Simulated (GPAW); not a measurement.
# H₂ in line between two Sb chains: one junction, four ways to compute it

The conductance of H₂ in line between two Sb chains at zero bias, for electrons of each energy, on one geometry (GPAW), by PBE and DZP basis; PBE and SZP basis; PBE and SZ basis; RPBE and DZP basis. SZ, SZP and DZP are atomic-orbital bases of growing size. The atoms stand where they were built, without relaxation. Spin–orbit coupling is left out. Both spins are treated alike.

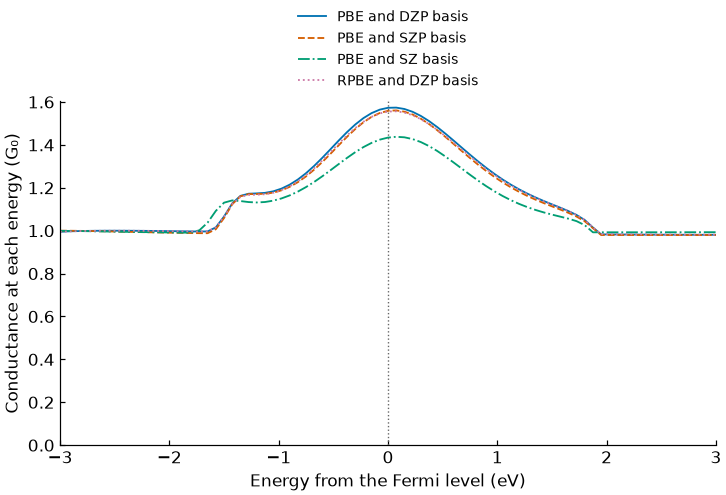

```
               run  conductance at the Fermi level (G₀ = 2e²/h)
 PBE and DZP basis                                         1.57
 PBE and SZP basis                                         1.56
  PBE and SZ basis                                         1.43
RPBE and DZP basis                                         1.56
```

At the Fermi level the conductances lie within 10 % of each other. The largest difference from the first one anywhere in the window is 0.14 G₀.

Measured cost of this study's runs, whether or not they are used above (GPAW, transmission, Sb4H, 10 atoms, k-mesh 1×1×3, transverse mesh 1×1), all on 1 thread of Arm Neoverse N1, shared host:

| level | basis | wall time |
| --- | --- | --- |
| PBE, LCAO | dzp | 42 s |
| PBE, LCAO | szp(dzp) | 34 s |
| PBE, LCAO | sz(dzp) | 26 s |
| RPBE, LCAO | dzp | 42 s |
